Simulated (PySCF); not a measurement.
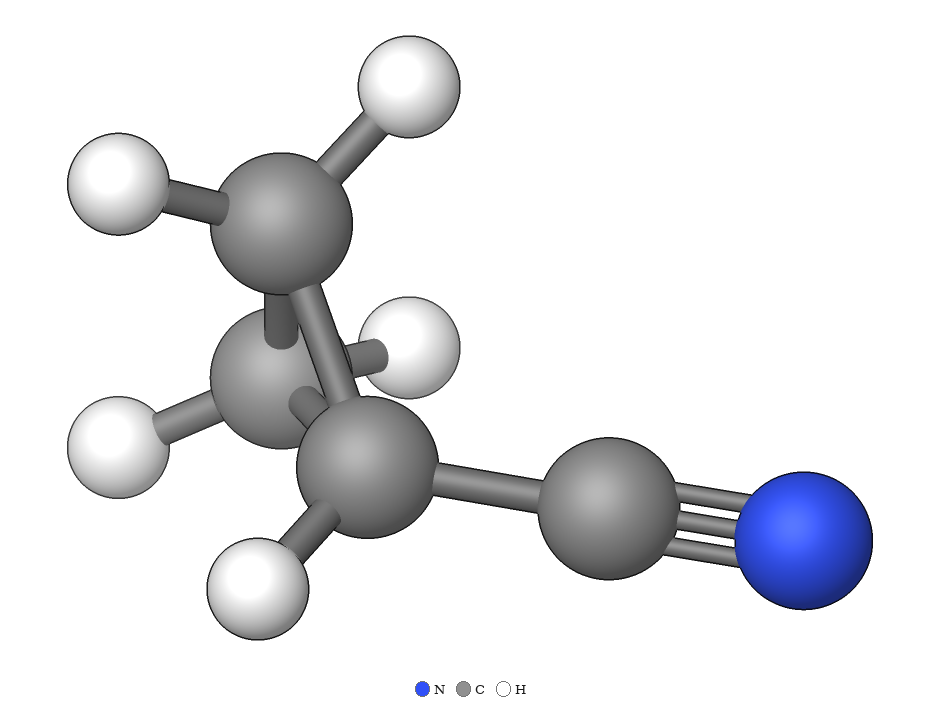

Computed geometry: PBE0-D3(BJ)/def2-SVP optimisation. No frequency run is at hand to confirm it as a minimum. Program: PySCF 2.14.0.

Compare dipole (D), HOMO–LUMO gap (eV) at these levels: B97-2/pcJ-1; CAM-B3LYP/pcJ-1; KT2/pcJ-1; LDA/pcJ-1; PBE/pcJ-1; PBE0/IGLO-III; PBE0/aug-cc-pVDZ; PBE0/cc-pVDZ; PBE0/cc-pVTZ; PBE0/pcJ-1; PBE0/pcSseg-0.

```
           level  dipole (D)  HOMO–LUMO gap (eV)
     B97-2/pcJ-1        4.33                8.69
 CAM-B3LYP/pcJ-1        4.33               11.38
       KT2/pcJ-1        4.23                6.70
       LDA/pcJ-1        4.33                6.70
       PBE/pcJ-1        4.23                6.73
   PBE0/IGLO-III        4.43                8.76
PBE0/aug-cc-pVDZ        4.42                8.23
    PBE0/cc-pVDZ        4.10                9.13
    PBE0/cc-pVTZ        4.32                8.92
      PBE0/pcJ-1        4.34                9.00
   PBE0/pcSseg-0        4.30                9.58
```

Run times: 11 timed runs behind this (inputs of 10 atoms) took 3.4 to 18 s of wall time each (median 14 s), on one thread of Arm Neoverse V1. The hosts were shared, so the times are rough.
